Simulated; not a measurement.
# VS3: a trial structure relaxed, part 2 of 3

Where does VS3 go from the start given, BiF3 (D0_3) type (Fm-3m, No. 225)?

DFT PBE, scalar-relativistic, plane waves, PAW.

**3. Rough relaxation on the coarse mesh**

input.yaml

```yaml
crystal:
  lattice:
    - [0.0, 3.5150626652, 3.5150626652]
    - [3.5150626652, 0.0, 3.5150626652]
    - [3.5150626652, 3.5150626652, 0.0]
  atoms:
    - { symbol: V, position: [0.0, 0.0, 0.0], spin: 2.68 }
    - { symbol: S, position: [0.5, 0.5, 0.5], spin: -0.53 }
    - { symbol: S, position: [0.25, 0.25, 0.25], spin: -0.46 }
    - { symbol: S, position: [0.75, 0.75, 0.75], spin: -0.46 }
basis:
  ecutwfc: 420
kpoints:
  mp_grid: { grid: [4, 4, 4] }
hamiltonian:
  xc: pbe
scf:
  occupations: { method: gaussian, width: 0.1 }
  lower_state_search: "off"
output:
  forces: true
  stress: true
  eigenvalues: true
  populations: true
magnetization:
  spin_polarized: true
relax:
  adjacent_minimum: "off"
  f_tol: 0.04
  max_steps: 70
  cell: { stress_tol: 0.4 }
```

On the command line:

```
> dft run input.yaml --threads 1 --pin off --max-ram 2560MiB --backend cpu --events-out ev --progress --plain --runs-dir out
```

Standard output:

```text
Warning: RAYON_NUM_THREADS=1 ignored (pool sized by the plan → 1); use --threads N
Engine: dft, x86_64-unknown-linux-gnu
Pseudopotentials: kind: paw
Pseudopotential: V, paw, valence charge 13, recommended cutoff 420 eV (normal), V.paw
Pseudopotential: S, paw, valence charge 6, recommended cutoff 420 eV (normal), S.paw
Functional definition: PBE
  parameter kappa = 0.804
  parameter beta = 0.06672455060314922
  exchange = pbe_x(kappa = kappa, mu = beta*pi^2/3)
  correlation = pbe_c(beta = beta)
Crystal: 4 atoms, lattice volume = 86.862 Å³
Basis set: ecut = 420 eV, 1687 PW (Γ), exchange–correlation on 72×72×72 points (8 copies of the dense FFT grid, shifted against one another)
Bands: 22, of which v1, the nominal top of the filled ones, is band 16 counted from 1 (15 counted from 0)
Symmetry: 48 space group operations
Space group: Fm-3m (ITA 225), of the structure as read, at distance tolerance 4.4e-5 Å
Magnetic group: BNS 225.116 (UNI 1618), of the structure as read, at distance tolerance 4.4e-5 Å
k-points: 8 of 64
Non-local potential: V, projectors of the file, l = 0: 3, l = 1: 2, l = 2: 3, l = 3: 1
Non-local potential: S, projectors of the file, l = 0: 2, l = 1: 2, l = 2: 2
PAW form: soft (Blöchl's): semilocal exchange-correlation on the pseudo side does not see the compensation charge
PAW one-centre angular grid: V, 590 points (default); XC on 64 Gauss nodes
PAW one-centre angular grid: S, 110 points (default); XC on 64 Gauss nodes
Initial density: superposition of atomic densities (chi_scale 0.1, normalization cell, long waves kept (reshape's long-wave potential 0.00 eV rms))
Starting moments: Σ|m| = 4.13 μB on 4 of 4 sites
Initial wavefunctions: pseudopotential atomic-orbital guess
Functional: x = pbe(κ = 0.804, μ = 0.2195149727645171), c = pbe(β = 0.06672455060314922)
SCF iter   1: F=—  HF=-5616.529221 eV  |F-HF|=—  |Δ(HF+E_count)|=         —  Δρ=9.94e-2 (↑9.94e-2 ↓4.43e-2)  dr2=2.84e1  dr2_m=9.82e-1  M=3.032 μB ∫|m|=4.590 μB  β_m=0.30  ethr=3.10e-3  ⟨swp⟩=4.1  Hψ=1397  notcnv=0
preconditioner: auto → Kerker (q_TF=auto, 2.298 Å⁻¹)  [metal: Δε(μ)=0.010 eV  Ē_g=5.976 eV  σ=0.100 eV  W_gap=0.05  n_scr=14 (ndim 8)  ℏωp=19.1 eV  f_vac=0.000  D(μ)=5.64/eV (n_scr^D=58)]
spin=Collinear: Kerker preconditioning applied to the charge; magnetization (m = ρ↑ − ρ↓) channel mixes plain (no charge-response kernel on spin).
SCF iter   2: F=—  HF=-5617.455799 eV  |F-HF|=—  |Δ(HF+E_count)|=   9.27e-1  Δρ=1.67e-1 (↑1.67e-1 ↓2.50e-2)  dr2=4.16e1  dr2_m=5.48e0  M=-0.403 μB ∫|m|=1.570 μB  β_m=0.30  ethr=3.10e-3  ⟨swp⟩=3.0  Hψ=888  notcnv=0  defer=11
preconditioner: auto → none  [insulator: Δε(μ)=0.198 eV  Ē_g=7.273 eV  σ=0.100 eV  W_gap=0.84  n_scr=14 (ndim 8)  ℏωp=19.1 eV  f_vac=0.000  D(μ)=2.44/eV (n_scr^D=14)  ε∞_Penn≈7.9]
SCF iter   3: F=—  HF=-5614.927781 eV  |F-HF|=—  |Δ(HF+E_count)|=    2.53e0  Δρ=1.51e-2 (↑1.51e-2 ↓8.33e-3)  dr2=2.25e-1  dr2_m=5.61e-2  M=1.157 μB ∫|m|=3.479 μB  β_m=1.00  ethr=3.10e-3  ⟨swp⟩=2.9  Hψ=817  notcnv=0  defer=14
SCF iter   4: F=—  HF=-5615.025148 eV  |F-HF|=—  |Δ(HF+E_count)|=   9.74e-2  Δρ=1.49e-2 (↑1.49e-2 ↓7.41e-3)  dr2=2.05e-1  dr2_m=8.01e-2  M=1.446 μB ∫|m|=3.897 μB  β_m=1.00  ethr=7.27e-4  ⟨swp⟩=2.1  Hψ=590  notcnv=0  defer=15
SCF iter   5: F=—  HF=-5615.032855 eV  |F-HF|=—  |Δ(HF+E_count)|=   7.71e-3  Δρ=1.09e-2 (↑1.09e-2 ↓4.99e-3)  dr2=3.09e-1  dr2_m=2.71e-2  M=1.144 μB ∫|m|=3.816 μB  β_m=0.30  ethr=6.60e-4  ⟨swp⟩=2.7  Hψ=641  notcnv=0  defer=12
SCF iter   6: F=—  HF=-5615.028061 eV  |F-HF|=—  |Δ(HF+E_count)|=   4.79e-3  Δρ=4.58e-3 (↑4.58e-3 ↓1.33e-3)  dr2=1.86e-2  dr2_m=4.10e-3  M=1.349 μB ∫|m|=3.987 μB  β_m=1.00  ethr=6.60e-4  ⟨swp⟩=2.0  Hψ=441  notcnv=0  defer=11
SCF iter   7: F=—  HF=-5615.038520 eV  |F-HF|=—  |Δ(HF+E_count)|=   1.05e-2  Δρ=7.61e-3 (↑7.61e-3 ↓1.07e-3)  dr2=7.90e-2  dr2_m=1.11e-2  M=1.221 μB ∫|m|=3.905 μB  β_m=0.30  ethr=6.01e-5  ⟨swp⟩=2.4  Hψ=653  notcnv=0  defer=10
SCF iter   8: F=—  HF=-5615.041939 eV  |F-HF|=—  |Δ(HF+E_count)|=   3.42e-3  Δρ=4.18e-3 (↑4.18e-3 ↓2.94e-4)  dr2=2.67e-2  dr2_m=3.25e-3  M=1.331 μB ∫|m|=4.054 μB  β_m=1.00  ethr=6.01e-5  ⟨swp⟩=2.4  Hψ=539  notcnv=0  defer=10
SCF iter   9: F=—  HF=-5615.043112 eV  |F-HF|=—  |Δ(HF+E_count)|=   1.17e-3  Δρ=1.13e-3 (↑1.13e-3 ↓9.37e-4)  dr2=3.51e-4  dr2_m=7.44e-4  M=1.280 μB ∫|m|=4.039 μB  β_m=0.30  ethr=6.01e-5  ⟨swp⟩=1.0  Hψ=375  notcnv=0  defer=10
SCF iter  10: F=—  HF=-5615.046411 eV  |F-HF|=—  |Δ(HF+E_count)|=   3.30e-3  Δρ=3.74e-3 (↑3.74e-3 ↓8.05e-4)  dr2=1.59e-2  dr2_m=3.47e-3  M=1.234 μB ∫|m|=3.998 μB  β_m=0.30  ethr=1.13e-6  ⟨swp⟩=2.1  Hψ=588  notcnv=0  defer=10
SCF iter  11: F=—  HF=-5615.047191 eV  |F-HF|=—  |Δ(HF+E_count)|=   7.80e-4  Δρ=5.31e-4 (↑5.31e-4 ↓3.86e-4)  dr2=9.56e-5  dr2_m=1.58e-4  M=1.262 μB ∫|m|=4.034 μB  β_m=0.30  ethr=1.13e-6  ⟨swp⟩=2.1  Hψ=590  notcnv=0  defer=10
SCF iter  12: F=—  HF=-5615.048043 eV  |F-HF|=—  |Δ(HF+E_count)|=   8.53e-4  Δρ=5.71e-4 (↑5.71e-4 ↓2.41e-4)  dr2=4.70e-4  dr2_m=8.26e-5  M=1.270 μB ∫|m|=4.046 μB  β_m=1.00  ethr=3.09e-7  ⟨swp⟩=1.5  Hψ=371  notcnv=0  defer=10
SCF iter  13: F=—  HF=-5615.048519 eV  |F-HF|=—  |Δ(HF+E_count)|=   4.75e-4  Δρ=4.96e-4 (↑4.96e-4 ↓2.16e-4)  dr2=6.07e-4  dr2_m=2.90e-5  M=1.263 μB ∫|m|=4.056 μB  β_m=1.00  ethr=3.09e-7  ⟨swp⟩=2.4  Hψ=562  notcnv=0  defer=10
SCF iter  14: F=—  HF=-5615.048751 eV  |F-HF|=—  |Δ(HF+E_count)|=   2.33e-4  Δρ=2.85e-4 (↑2.85e-4 ↓2.34e-4)  dr2=1.24e-5  dr2_m=5.01e-5  M=1.249 μB ∫|m|=4.053 μB  β_m=0.30  ethr=3.09e-7  ⟨swp⟩=1.9  Hψ=514  notcnv=0  defer=10
SCF iter  15: F=—  HF=-5615.048955 eV  |F-HF|=—  |Δ(HF+E_count)|=   2.03e-4  Δρ=4.75e-4 (↑4.75e-4 ↓1.90e-4)  dr2=4.87e-4  dr2_m=1.95e-5  M=1.256 μB ∫|m|=4.060 μB  β_m=1.00  ethr=3.99e-8  ⟨swp⟩=2.1  Hψ=583  notcnv=0  defer=10
SCF iter  16: F=—  HF=-5615.049013 eV  |F-HF|=—  |Δ(HF+E_count)|=   5.88e-5  Δρ=1.86e-4 (↑1.65e-4 ↓1.86e-4)  dr2=3.39e-6  dr2_m=2.34e-5  M=1.247 μB ∫|m|=4.057 μB  β_m=0.30  ethr=3.99e-8  ⟨swp⟩=2.1  Hψ=594  notcnv=0  defer=10
SCF iter  17: F=—  HF=-5615.049069 eV  |F-HF|=—  |Δ(HF+E_count)|=   5.53e-5  Δρ=1.52e-4 (↑1.26e-4 ↓1.52e-4)  dr2=2.62e-5  dr2_m=9.30e-6  M=1.247 μB ∫|m|=4.058 μB  β_m=0.30  ethr=1.09e-8  ⟨swp⟩=1.9  Hψ=467  notcnv=0  defer=10
Mixer restart at iter 17: flushing history
spin-set hold released at iteration 17 (site moments' squared step at or under half its running peak, from the soft ceiling on): the magnetisation degrees of freedom join the quasi-Newton model from the next iteration; the mixer history was flushed
SCF iter  18: F=—  HF=-5615.049136 eV  |F-HF|=—  |Δ(HF+E_count)|=   6.72e-5  Δρ=8.51e-4 (↑8.51e-4 ↓1.92e-4)  dr2=1.02e-3  dr2_m=1.70e-4  M=1.234 μB ∫|m|=4.047 μB  β_m=0.20  ethr=1.09e-8  ⟨swp⟩=2.0  Hψ=601  notcnv=0  defer=10  recentre
SCF iter  19: F=—  HF=-5615.049100 eV  |F-HF|=—  |Δ(HF+E_count)|=   3.63e-5  Δρ=2.21e-4 (↑2.21e-4 ↓1.34e-4)  dr2=1.51e-4  dr2_m=3.98e-6  M=1.249 μB ∫|m|=4.060 μB  β_m=0.03  ethr=1.09e-8  ⟨swp⟩=2.0  Hψ=602  notcnv=0  defer=10
SCF iter  20: F=—  HF=-5615.049111 eV  |F-HF|=—  |Δ(HF+E_count)|=   1.11e-5  Δρ=1.39e-4 (↑1.39e-4 ↓1.05e-4)  dr2=1.76e-6  dr2_m=9.97e-6  M=1.244 μB ∫|m|=4.056 μB  β_m=0.08  ethr=1.09e-8  ⟨swp⟩=2.1  Hψ=490  notcnv=0  defer=10
SCF iter  21: F=—  HF=-5615.049130 eV  |F-HF|=—  |Δ(HF+E_count)|=   1.98e-5  Δρ=1.30e-4 (↑1.30e-4 ↓7.54e-5)  dr2=2.16e-6  dr2_m=6.85e-6  M=1.243 μB ∫|m|=4.056 μB  β_m=0.42  ethr=5.69e-9  ⟨swp⟩=2.4  Hψ=608  notcnv=0  defer=10
SCF iter  22: F=—  HF=-5615.049152 eV  |F-HF|=—  |Δ(HF+E_count)|=   2.17e-5  Δρ=8.98e-5 (↑8.98e-5 ↓7.59e-5)  dr2=2.80e-5  dr2_m=2.70e-6  M=1.239 μB ∫|m|=4.055 μB  β_m=0.54  ethr=5.69e-9  ⟨swp⟩=2.1  Hψ=600  notcnv=0  defer=10
SCF iter  23: F=—  HF=-5615.049152 eV  |F-HF|=—  |Δ(HF+E_count)|=   2.47e-7  Δρ=7.63e-5 (↑7.63e-5 ↓1.34e-5)  dr2=8.90e-6  dr2_m=1.25e-6  M=1.239 μB ∫|m|=4.054 μB  β_m=0.42  ethr=5.69e-9  ⟨swp⟩=2.1  Hψ=599  notcnv=0  defer=10
SCF iter  24: F=—  HF=-5615.049152 eV  |F-HF|=—  |Δ(HF+E_count)|=   2.32e-7  Δρ=3.60e-5 (↑3.60e-5 ↓1.48e-5)  dr2=1.54e-6  dr2_m=3.91e-7  M=1.238 μB ∫|m|=4.054 μB  β_m=0.71  ethr=5.69e-9  ⟨swp⟩=2.2  Hψ=495  notcnv=0  defer=10
iter 25 did not close the SCF: its close was put off for a magnetic moment that had not settled (scf_convergence_deferred on its scf_iter line)
SCF iter  25: F=-5615.049152 eV  HF=-5615.049152 eV  |F-HF|=7.31e-8  |Δ(HF+E_count)|=   1.52e-7  Δρ=6.81e-6 (↑6.81e-6 ↓4.84e-6)  dr2=9.17e-8  dr2_m=1.72e-8  M=1.238 μB ∫|m|=4.055 μB  β_m=0.82  ethr=3.23e-10  ⟨swp⟩=6.4  Hψ=1367  notcnv=0
SCF iter  26: F=-5615.049152 eV  HF=-5615.049152 eV  |F-HF|=5.09e-8  |Δ(HF+E_count)|=   1.66e-8  Δρ=6.38e-6 (↑6.38e-6 ↓9.60e-7)  dr2=5.92e-8  dr2_m=9.53e-9  M=1.237 μB ∫|m|=4.055 μB  ethr=2.96e-10  ⟨swp⟩=2.1  Hψ=1026  notcnv=0
SCF 1 converged in 26 iterations: F = -5615.049152 eV  dr2 = 5.92e-8
relax step   1: F+E_penalty+E_count = -5615.04915233 eV  Δ(F+E_penalty+E_count) = +0.000e0 eV  max|allowed force component| = 6.939e-18 eV/Å  Δτ_max = 0.0000 Å  P = -15.137 GPa  Ω = 86.862 Å³  (26 SCF iters, dr2 threshold 1.00e-7 eV, accepted)
[... 22 lines left out ...]
relax step   2: F+E_penalty+E_count = -5616.16108674 eV  Δ(F+E_penalty+E_count) = -1.112e0 eV  max|allowed force component| = 1.258e-17 eV/Å  Δτ_max = 0.0000 Å  P = -13.923 GPa  Ω = 74.768 Å³  energy of the carried Pulay correction = +7.979e-4 eV  (14 SCF iters, dr2 threshold 4.00e-7 eV, accepted)
[... 22 lines left out ...]
relax step   3: F+E_penalty+E_count = -5616.96034563 eV  Δ(F+E_penalty+E_count) = -7.993e-1 eV  max|allowed force component| = 9.252e-18 eV/Å  Δτ_max = 0.0000 Å  P = -8.391 GPa  Ω = 63.851 Å³  energy of the carried Pulay correction = +1.628e-3 eV  (14 SCF iters, dr2 threshold 4.00e-7 eV, accepted)
[... 58 lines left out ...]
relax step   4: F+E_penalty+E_count = -5617.07745024 eV  Δ(F+E_penalty+E_count) = -1.171e-1 eV  max|allowed force component| = 4.684e-17 eV/Å  Δτ_max = 0.0000 Å  P = +6.711 GPa  Ω = 54.053 Å³  energy of the carried Pulay correction = +2.484e-3 eV  (50 SCF iters, dr2 threshold 4.00e-7 eV, accepted)
[... 59 lines left out ...]
relax step   5: F+E_penalty+E_count = -5617.14524890 eV  Δ(F+E_penalty+E_count) = -6.780e-2 eV  max|allowed force component| = 4.106e-17 eV/Å  Δτ_max = 0.0000 Å  P = +0.191 GPa  Ω = 57.365 Å³  energy of the carried Pulay correction = +2.182e-3 eV  (50 SCF iters, dr2 threshold 4.00e-7 eV, accepted)
[... 14 lines left out ...]
relax step   6: F+E_penalty+E_count = -5617.14274313 eV  Δ(F+E_penalty+E_count) = +2.506e-3 eV  max|allowed force component| = 3.990e-17 eV/Å  Δτ_max = 0.0000 Å  P = +0.192 GPa  Ω = 57.365 Å³  stress off target by 1.92e-1 GPa  SCF on the basis re-selected at this cell (its energy is not comparable with the rows above)  (8 SCF iters)
basis re-selected at this cell: Δ(F+E_penalty+E_count) = +2.506e-3 eV, ΔP = +0.001 GPa vs the last step (what re-selecting the basis moved, of the pressure what is left beyond the Pulay correction that the steps carried, after the strain that the cell walked since its last selection, with what the two solves' SCF thresholds leave and, on support functions, any second-order correction that the steps lacked; it is no measure of the basis error at this ecutwfc). The dense FFT grid was sized anew with the basis: this SCF ran on 30×30×30 points, the steps before it on 36×36×36, so part of this shift can come from that change (see relax.cell in the input reference). This SCF's stress stands 1.92e-1 GPa from its target on what of the cell is left free (relax.cell.stress_tol is 4.00e-1 GPa) and its largest allowed force component is 3.99e-17 eV/Å (relax.f_tol is 4.00e-2 eV/Å): within both
SCF converged after 8 iterations
Magnetization: 0.5748 μB (15.7874 up, 15.2126 down)
Absolute magnetization: 1.3100 μB (∫|ρ↑−ρ↓|, with the PAW one-centre terms)
Spin contamination: 0.1463 ħ² per cell (⟨S²⟩ above its minimum at these occupations)
Per-site moments (μB) at R_I (Å): [(0.8321676318655256, 1.0935225739560068), (-0.19326868914606657, 1.0935225739560068), (-0.06949370011109822, 1.0935225739560068), (-0.06949370011109816, 1.0935225739560068)]
Free energy (F): -5617.142743 eV
Harris-Foulkes:  -5617.142743 eV  (|F-HF|=1.62e-9)
Internal energy: -5617.134483 eV  (E = F + TS)
E sigma→0 (E₀):  -5617.138613 eV
Entropy (-TS):   -0.008261 eV (-2.065 meV/atom)
Fermi energy:    12.084237 eV
--- Per-component energies (eV) ---
  E_band       = -119.747052
  E_kinetic    = 653.764180
  E_local      = -1350.003442  (includes V_loc(G=0)·N_el)
  E_nonlocal   = 42.604487
  E_hartree    = 586.647244
  E_xc         = -421.131033
  E_vxc        = -427.151642  (∫ρ·V_xc dr)
  E_paw        = -2913.199588  (= ΣΔE_a)
  E_vpaw       = -212.257119  (= ΣTr[D̂ρ^β])
  E_aug_tail   = 0.000281  (compensation charges beyond the density's cutoff)
  E_ewald      = -2215.816613
  E_smearing   = -0.008261  (= −TS)
  E_closure    = 0.000000  (closes the sum)
  Σ components = -5617.142743   (vs F -5617.142743, Δ=0.00e0)
--- Forces (eV/Å), atoms counted from 1 ---
  atom   1  V     -0.00000000     0.00000000    -0.00000000
  atom   2  S      0.00000000    -0.00000000     0.00000000
  atom   3  S     -0.00000000     0.00000000     0.00000000
  atom   4  S      0.00000000    -0.00000000    -0.00000000
  max |Σ_I F_I| component: 1.85e-17 eV/Å
--- Stress (GPa, compression-positive) ---
        0.191916      -0.000000      -0.000000
        0.000000       0.191916      -0.000000
       -0.000000      -0.000000       0.191916
  P = ⅓ Tr σ = 0.1919 GPa (1.919 kbar)
--- Band table (eV; the first three rows and the last of 16) ---
  k-point 0 ↑: bands = ["-52.8920", "-26.7118", "-26.7118", "-26.7118", "-4.7125", "0.9339", "2.3145", "6.7565", "6.7565", "6.7565", "7.7595", "7.7595", "7.7595", "10.9904", "10.9904", "11.8353", "11.8353", "11.8353", "13.9584", "13.9584", "13.9584", "18.3798"]
  k-point 1 ↑: bands = ["-52.8919", "-26.7151", "-26.7123", "-26.7123", "-4.1248", "-0.0048", "1.4036", "6.2691", "6.2691", "6.8920", "8.1120", "8.1120", "10.1017", "10.9718", "11.1279", "11.1279", "11.9577", "11.9577", "14.3488", "14.4017", "14.4017", "18.7996"]
  k-point 2 ↑: bands = ["-52.8918", "-26.7184", "-26.7128", "-26.7128", "-2.9454", "-1.6805", "0.9425", "5.9253", "5.9253", "7.2343", "8.4462", "8.4462", "10.6332", "10.6332", "10.8464", "12.4904", "12.7067", "12.7067", "13.4684", "15.1888", "15.1888", "17.9193"]
  k-point 7 ↓: bands = ["-52.0204", "-25.8539", "-25.8539", "-25.8516", "-1.9611", "-1.3655", "-1.3655", "4.2304", "6.9976", "6.9976", "8.5175", "10.5244", "10.9302", "11.7354", "11.9765", "11.9765", "13.0504", "13.8287", "14.1894", "14.1894", "14.4909", "18.2959"]
--- Relaxed structure (5 steps of the walk, 5 accepted, 1 SCFs on fresh bases) ---
  F+E_penalty+E_count = -5617.14274313 eV   max|allowed force component| = 3.990e-17 eV/Å   (the final SCF, on the basis selected at the relaxed cell)
  cell:  # Å, volume = 57.3653 Å³
    - [4.2291589633676435e-33, 3.0610693451560387, 3.0610693451560387]
    - [3.0610693451560387, 1.8980259061893036e-33, 3.0610693451560387]
    - [3.0610693451560387, 3.0610693451560387, -7.006136545231435e-34]
  atoms:
    - { symbol: V, position: [4.702517822037859e-34, -2.9524948807560767e-34, -3.4283470217405647e-34] }
    - { symbol: S, position: [0.5, 0.5, 0.5] }
    - { symbol: S, position: [0.25, 0.25, 0.25] }
    - { symbol: S, position: [0.75, 0.75, 0.75] }
--- Löwdin populations: 4 sites ---
  site symbol       q [e]    m [muB]
     0      V     12.2727     0.9834
     1      S      5.9358    -0.2414
     2      S      6.1840    -0.0863
     3      S      6.1840    -0.0863
  spilling = 0.013657 (of n_electrons = 31.000000)
```

Wall time 17 s (1 thread of Intel Xeon 6975P-C (Granite Rapids), shared host); peak memory 0.41 GiB.

Relaxation path:

```csv
step,energy from step 1 (eV/cell),largest force component (eV/Å),pressure (GPa),volume (Å³)
1,0.0000,0.0000,-15.14,86.86
2,-1.1119,0.0000,-13.92,74.77
3,-1.9112,0.0000,-8.39,63.85
4,-2.0283,0.0000,6.71,54.05
5,-2.0961,0.0000,0.19,57.37
6,-2.0936,0.0000,0.19,57.37
```

Step 1 is the start. Step 6 repeats the geometry before it on a plane-wave basis chosen anew for that cell, so its energy need not be comparable with the rows above.

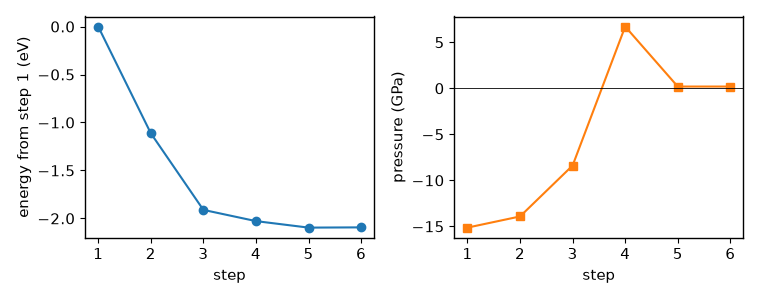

Energy and pressure along the relaxation.

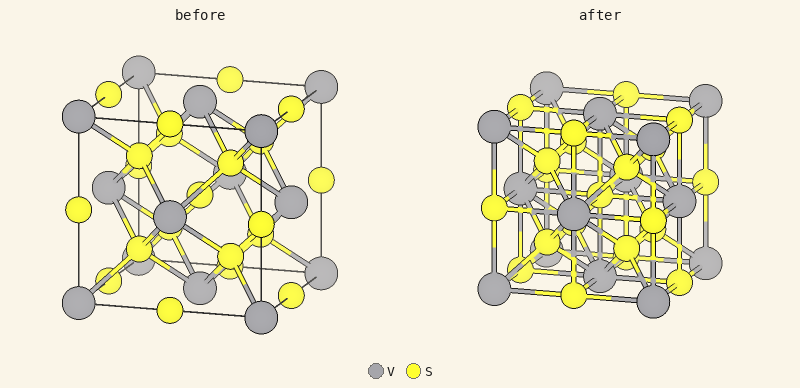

Before and after, at one scale.

Lengths and angles in the start's conventional setting:

|  | before | after | change |
| --- | --- | --- | --- |
| a (Å) | 7.030 | 6.122 | -12.9 % |
| b (Å) | 7.030 | 6.122 | -12.9 % |
| c (Å) | 7.030 | 6.122 | -12.9 % |
| volume (Å³/atom) | 21.72 | 14.34 | -34.0 % |
| shortest distance (Å) | 3.044 | 2.651 | -12.9 % |
| space group (0.01 Å) | Fm-3m | Fm-3m | same |

Forces and stress were held to the start's 48 operations: a distortion of lower symmetry was not tested.

Per atom:

```
atom  moment in the atom's sphere (μB)  Löwdin electrons
  V1                              0.83             12.27
  S2                             -0.19              5.94
  S3                             -0.07              6.18
  S4                             -0.07              6.18
```

The Löwdin counts miss 0.42 of the 31 electrons, which the atomic orbitals do not span, so they are no charges.

**4. Rough relaxation on the coarse mesh**

input.yaml

```yaml
crystal:
  lattice:
    - [0.0, 3.0610693452, 3.0610693452]
    - [3.0610693452, 0.0, 3.0610693452]
    - [3.0610693452, 3.0610693452, 0.0]
  atoms:
    - { symbol: V, position: [0.0, 0.0, 0.0], spin: 0.92 }
    - { symbol: S, position: [0.5, 0.5, 0.5], spin: -0.21 }
    - { symbol: S, position: [0.25, 0.25, 0.25] }
    - { symbol: S, position: [0.75, 0.75, 0.75] }
basis:
  ecutwfc: 420
kpoints:
  mp_grid: { grid: [6, 6, 6] }
hamiltonian:
  xc: pbe
scf:
  occupations: { method: gaussian, width: 0.1 }
  lower_state_search: "off"
output:
  forces: true
  stress: true
  eigenvalues: true
  populations: true
magnetization:
  spin_polarized: true
relax:
  adjacent_minimum: "off"
  f_tol: 0.04
  max_steps: 70
  cell: { stress_tol: 0.4 }
```

On the command line:

```
> dft run input.yaml --threads 1 --pin off --max-ram 2560MiB --backend cpu --events-out ev --progress --plain --runs-dir out
```

Standard output, cut to the lines that bear on the results:

```text
Warning: RAYON_NUM_THREADS=1 ignored (pool sized by the plan → 1); use --threads N
[...]
[... 4 set-up lines as earlier in the session ...]
[...]
Crystal: 4 atoms, lattice volume = 57.365 Å³
[...]
    - [0.0, 3.0610693452, 3.0610693452]
    - [3.0610693452, 0.0, 3.0610693452]
    - [3.0610693452, 3.0610693452, 0.0]
  atoms:
    - { symbol: V, position: [0.0, 0.0, 0.0] }
    - { symbol: S, position: [0.5, 0.5, 0.5] }
    - { symbol: S, position: [0.25, 0.25, 0.25] }
    - { symbol: S, position: [0.75, 0.75, 0.75] }
--- Löwdin populations: 4 sites ---
  site symbol       q [e]    m [muB]
     0      V     12.2818     1.0174
     1      S      5.9450    -0.1939
     2      S      6.1763    -0.0877
     3      S      6.1763    -0.0877
  spilling = 0.013565 (of n_electrons = 31.000000)
```

Run time: 5.8 s. Hardware: 1 thread of Intel Xeon 6975P-C (Granite Rapids), shared host; peak memory 0.4 GiB.

Step by step:

```csv
step,energy from step 1 (eV/cell),largest force component (eV/Å),pressure (GPa),volume (Å³)
1,0.0000,0.0000,-0.20,57.37
2,0.0000,0.0000,-0.20,57.37
```

Step 1 is the start. Step 2 repeats the geometry before it on a plane-wave basis chosen anew for that cell, so its energy need not be comparable with the rows above.

Lengths and angles in the start's conventional setting:

|  | before | after | change |
| --- | --- | --- | --- |
| a (Å) | 6.122 | 6.122 | 0.0 % |
| b (Å) | 6.122 | 6.122 | 0.0 % |
| c (Å) | 6.122 | 6.122 | 0.0 % |
| volume (Å³/atom) | 14.34 | 14.34 | 0.0 % |
| shortest distance (Å) | 2.651 | 2.651 | 0.0 % |
| space group (0.01 Å) | Fm-3m | Fm-3m | same |

The run keeps the 48 symmetry operations of the start, so it could not have lowered the symmetry.

Site by site:

```
atom  moment in the atom's sphere (μB)  Löwdin electrons
  V1                              0.87             12.28
  S2                             -0.15              5.95
  S3                             -0.07              6.18
  S4                             -0.07              6.18
```

The Löwdin counts miss 0.42 of the 31 electrons, which the atomic orbitals do not span, so they are no charges.

(Continued in part 3 of 3.)
